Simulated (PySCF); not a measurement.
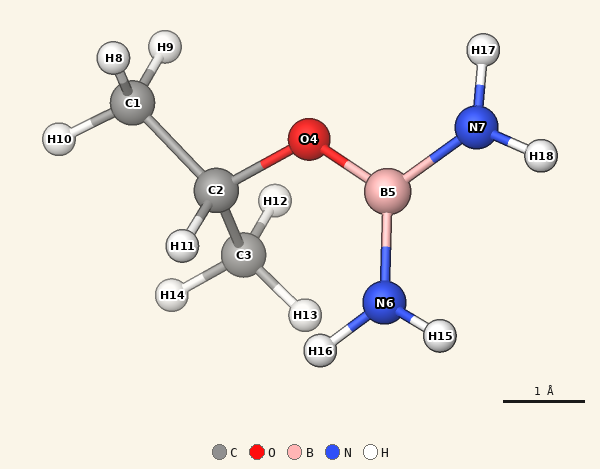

**Figure 1.** The input geometry (ball-and-stick view, seen at a tilt; atoms are numbered from 1 in the order of the input).

## Spin–spin coupling calculation, with input and output: C3H11BN2O

C3H11BN2O, SMILES CC(C)OB(N)N, computed with PBE0/6-311+G(2d,p) indirect spin-spin coupling, non-relativistic, gas phase (PySCF 2.14.0).

Some settings of this run were made unusual or wrong on purpose. The geometry comes from this level: GFN2-xTB. Figures and captions count atoms from 1; the log counts them from 0 in places.

Input file
```
{"job": {"kind": "j", "xc": "PBE0", "basis": "6-311+G(2d,p)", "scf": {"damp": 2.0, "max_cycle": 77}}, "charge": 0, "multiplicity": 1}
C      2.025310     1.021347     0.511761
C      0.874124     0.315971    -0.206085
C      1.306003    -1.073405    -0.684028
O     -0.205559     0.222948     0.692065
B     -1.505871     0.003915     0.309070
N     -1.938011    -0.122518    -1.036148
N     -2.445824    -0.099049     1.358368
H      1.710050     2.007894     0.840535
H      2.319389     0.445256     1.385094
H      2.878275     1.123003    -0.154082
H      0.582153     0.920535    -1.081389
H      1.623938    -1.668656     0.168621
H      0.472258    -1.579498    -1.164015
H      2.130284    -0.991958    -1.388342
H     -2.908559    -0.193912    -1.276281
H     -1.348025     0.044982    -1.829113
H     -2.160671    -0.070939     2.318194
H     -3.418024    -0.299600     1.224117
```

The first line tells a small driver script what to run in PySCF; the rest is the geometry in Å.

Launch command:
```bash
OMP_NUM_THREADS=1 python <driver script> task.json out
```

What the program printed
```
damping 2.00 in the first 6 cycles
final grid: 137120 points
cycle   1  E = -330.2351243689  dE =  7.816e-01  |g| = 8.096e-01  |ddm| = 3.528e+00
cycle   2  E = -329.0148975062  dE =  1.220e+00  |g| = 2.654e+00  |ddm| = 1.247e+00
cycle   3  E = -316.7724247574  dE =  1.224e+01  |g| = 8.078e+00  |ddm| = 4.901e+00
cycle   4  E = -214.7581220392  dE =  1.020e+02  |g| = 2.415e+01  |ddm| = 3.740e+01
cycle   5  E = 21.5985797011  dE =  2.364e+02  |g| = 3.013e+01  |ddm| = 5.047e+01
cycle   6  E = -60.0524861365  dE = -8.165e+01  |g| = 1.893e+01  |ddm| = 1.187e+02
cycle   7  E = -14.9925108460  dE =  4.506e+01  |g| = 2.445e+01  |ddm| = 1.103e+02
cycle   8  E = -268.1047179678  dE = -2.531e+02  |g| = 1.050e+01  |ddm| = 6.804e+01
cycle   9  E = -232.7628009502  dE =  3.534e+01  |g| = 1.276e+01  |ddm| = 9.759e+01
cycle  10  E = -325.3400192220  dE = -9.258e+01  |g| = 4.954e+00  |ddm| = 9.100e+01
cycle  11  E = -325.6639561725  dE = -3.239e-01  |g| = 3.778e+00  |ddm| = 1.173e+01
cycle  12  E = -323.0186926265  dE =  2.645e+00  |g| = 4.069e+00  |ddm| = 1.624e+01
cycle  13  E = -330.0347986531  dE = -7.016e+00  |g| = 1.169e+00  |ddm| = 1.317e+01
cycle  14  E = -330.1777444184  dE = -1.429e-01  |g| = 8.427e-01  |ddm| = 1.522e+00
cycle  15  E = -330.3352482787  dE = -1.575e-01  |g| = 3.567e-01  |ddm| = 1.214e+00
cycle  16  E = -330.3665893102  dE = -3.134e-02  |g| = 1.481e-01  |ddm| = 5.013e-01
cycle  17  E = -330.3715730626  dE = -4.984e-03  |g| = 5.515e-02  |ddm| = 1.907e-01
cycle  18  E = -330.3720892918  dE = -5.162e-04  |g| = 2.000e-02  |ddm| = 5.461e-02
cycle  19  E = -330.3721682079  dE = -7.892e-05  |g| = 3.571e-03  |ddm| = 2.007e-02
cycle  20  E = -330.3721706514  dE = -2.443e-06  |g| = 8.969e-04  |ddm| = 3.923e-03
cycle  21  E = -330.3721708124  dE = -1.610e-07  |g| = 3.579e-04  |ddm| = 9.474e-04
cycle  22  E = -330.3721708397  dE = -2.732e-08  |g| = 5.752e-05  |ddm| = 2.959e-04
cycle  23  E = -330.3721708403  dE = -6.460e-10  |g| = 2.263e-05  |ddm| = 8.970e-05
converged SCF energy = -330.3721708403

Indirect spin-spin couplings (Hz)
  i      j    bonds     total        FC       PSO       DSO        SD
  0 C    1 C    1     35.434    35.901    -0.705     0.237         -
  0 C    2 C    2      1.035     1.263    -0.233     0.005         -
  0 C    3 O    2     -8.278    -8.484     0.224    -0.018         -
  0 C    4 B    3      3.607     3.558     0.119    -0.093     0.023
  0 C    7 H    1    115.598   113.772     1.111     0.716         -
  0 C    8 H    1    116.748   114.930     1.075     0.743         -
  0 C    9 H    1    111.826   109.892     1.227     0.707         -
  0 C   10 H    2     -1.572    -1.428    -0.062    -0.081         -
  0 C   11 H    3      3.779     3.812    -0.062     0.030         -
  0 C   12 H    3      8.881     8.996     0.326    -0.441         -
  0 C   13 H    3      0.899     0.922    -0.028     0.004         -
  1 C    2 C    1     32.556    32.984    -0.671     0.243         -
  1 C    3 O    1     18.092    18.706    -0.453    -0.161         -
  1 C    4 B    2     -0.101     0.008    -0.083    -0.022    -0.005
  1 C    5 N    3     -1.475    -1.508     0.036    -0.012     0.009
  1 C    6 N    3     -1.528    -1.524    -0.017     0.031    -0.019
  1 C    7 H    2     -6.183    -6.083    -0.074    -0.026         -
  1 C    8 H    2     -6.735    -6.683    -0.039    -0.013         -
  1 C    9 H    2     -0.663    -0.669     0.024    -0.018         -
  1 C   10 H    1    123.754   122.555    -0.089     1.288         -
  1 C   11 H    2     -6.469    -6.420    -0.053     0.004         -
  1 C   12 H    2     -5.787    -5.699    -0.102     0.014         -
  1 C   13 H    2     -1.127    -1.147     0.029    -0.008         -
  1 C   14 H    4      0.716     0.764     0.338    -0.386         -
  1 C   17 H    4      1.326     1.394     0.332    -0.400         -
  2 C    3 O    2     -1.523    -1.801     0.288    -0.010         -
  2 C    4 B    3     -0.142    -0.138    -0.008     0.004    -0.000
  2 C    7 H    3      8.890     9.008     0.332    -0.450         -
  2 C    8 H    3      3.532     3.570    -0.058     0.020         -
  2 C    9 H    3      1.057     1.080    -0.043     0.021         -
  2 C   10 H    2      0.046     0.184    -0.068    -0.071         -
  2 C   11 H    1    116.386   114.547     1.075     0.764         -
  2 C   12 H    1    114.828   112.971     1.082     0.775         -
  2 C   13 H    1    112.145   110.197     1.221     0.728         -
  2 C   15 H    5      0.197     0.173    -0.202     0.226         -
  2 C   17 H    5     -0.158    -0.122     0.217    -0.253         -
  3 O    4 B    1    -14.469   -17.863     3.660    -0.203    -0.063
  3 O    5 N    2     -0.951    -0.405    -0.606    -0.002     0.062
  3 O    6 N    2      8.091     8.139    -0.214     0.005     0.161
  3 O    7 H    3     -1.555    -1.475    -0.013    -0.068         -
  3 O    8 H    3     -1.713    -1.622    -0.019    -0.073         -
  3 O    9 H    3    -10.465   -10.614    -0.082     0.231         -
  3 O   10 H    2     -1.500    -1.017    -0.526     0.043         -
  3 O   11 H    3     -1.004    -0.919    -0.038    -0.047         -
  3 O   12 H    3     -1.016    -0.966    -0.019    -0.032         -
  3 O   13 H    3     -5.240    -5.442    -0.036     0.238         -
  3 O   14 H    3     -0.619    -1.011     0.087     0.305         -
  3 O   15 H    3     -0.104    -0.356     0.213     0.040         -
  3 O   16 H    3     -1.078    -1.211     0.216    -0.082         -
  3 O   17 H    3     -7.828    -8.029    -0.104     0.305         -
  4 B    5 N    1    -35.190   -36.726     1.801    -0.137    -0.127
  4 B    6 N    1    -39.154   -40.713     1.834    -0.133    -0.142
  4 B    9 H    4      1.200     1.227     0.384    -0.422     0.010
  4 B   10 H    3      1.539     1.675    -0.284     0.157    -0.009
  4 B   13 H    4     -0.269    -0.187     0.291    -0.364    -0.009
  4 B   14 H    2      2.451     3.248    -0.120    -0.590    -0.087
  4 B   15 H    2      0.798     1.528    -0.059    -0.586    -0.086
  4 B   16 H    2     -0.328     0.474    -0.101    -0.606    -0.096
  4 B   17 H    2      4.606     5.408    -0.037    -0.669    -0.096
  5 N    6 N    2      3.068     3.024    -0.063    -0.002     0.109
  5 N    8 H    5     -0.160    -0.183    -0.082     0.101     0.005
  5 N   10 H    4     -0.165    -0.139     0.052    -0.117     0.039
  5 N   12 H    5     -0.242    -0.241     0.108    -0.143     0.034
  5 N   14 H    1    -75.528   -71.951    -2.897    -0.307    -0.373
  5 N   15 H    1    -74.661   -71.097    -2.858    -0.327    -0.379
  5 N   16 H    3     -3.335    -3.417    -0.158     0.241    -0.001
  5 N   17 H    3     -0.441    -0.581     0.067     0.017     0.056
  6 N   13 H    5     -0.180    -0.194    -0.097     0.112    -0.000
  6 N   14 H    3     -0.566    -0.702     0.071     0.010     0.056
  6 N   15 H    3     -3.384    -3.454    -0.164     0.237    -0.004
  6 N   16 H    1    -76.402   -72.992    -2.749    -0.303    -0.358
  6 N   17 H    1    -75.579   -71.901    -2.980    -0.299    -0.399
  7 H    8 H    2    -12.990   -12.859     2.280    -2.411         -
  7 H    9 H    2    -13.138   -12.980     2.426    -2.583         -
  7 H   10 H    3      3.725     3.771     0.083    -0.129         -
  7 H   11 H    4     -0.457    -0.229     1.344    -1.573         -
  7 H   12 H    4      2.762     3.009     1.571    -1.818         -
  8 H    9 H    2    -13.004   -12.859     2.379    -2.523         -
  8 H   10 H    3      9.620    10.077     2.229    -2.686         -
  8 H   12 H    4     -0.511    -0.287     1.281    -1.506         -
  8 H   13 H    4     -0.350    -0.247     0.495    -0.598         -
  9 H   10 H    3      1.830     1.860     0.131    -0.161         -
  9 H   11 H    4     -0.344    -0.257     0.400    -0.487         -
  9 H   13 H    4      0.571     0.421    -1.103     1.253         -
 10 H   11 H    3      9.921    10.375     2.204    -2.657         -
 10 H   12 H    3      3.468     3.522     0.070    -0.123         -
 10 H   13 H    3      1.809     1.824     0.076    -0.091         -
 10 H   15 H    5      0.214    -0.209    -2.836     3.259         -
 10 H   16 H    5     -0.217    -0.040     1.129    -1.306         -
 10 H   17 H    5     -0.340    -0.157     1.080    -1.262         -
 11 H   12 H    2    -13.037   -12.933     2.135    -2.239         -
 11 H   13 H    2    -13.181   -13.049     2.326    -2.458         -
 11 H   14 H    6     -0.185    -0.017     1.122    -1.290         -
 12 H   13 H    2    -13.009   -12.877     2.309    -2.441         -
 12 H   15 H    6      0.305     0.015    -1.991     2.280         -
 14 H   15 H    2     -5.389    -5.934     5.684    -5.140         -
 15 H   16 H    4      3.126     3.477     2.097    -2.448         -
 16 H   17 H    2     -4.366    -4.880     5.963    -5.450         -
```

What the run reported

```csv
quantity,value
outcome,converged
total energy,−330.372171 hartree
HOMO,−6.76 eV
LUMO,0.03 eV
dipole moment,1.37 D
hardware,"1 CPU thread, shared host"
wall time,89 s
peak memory,1 GiB
```

What went wrong

Some settings of this run were drawn to be unusual or wrong. It converged; results that depend on the unusual settings are not reference values.

Hardware used: one thread of Arm Neoverse V1. The machine was shared with other jobs.
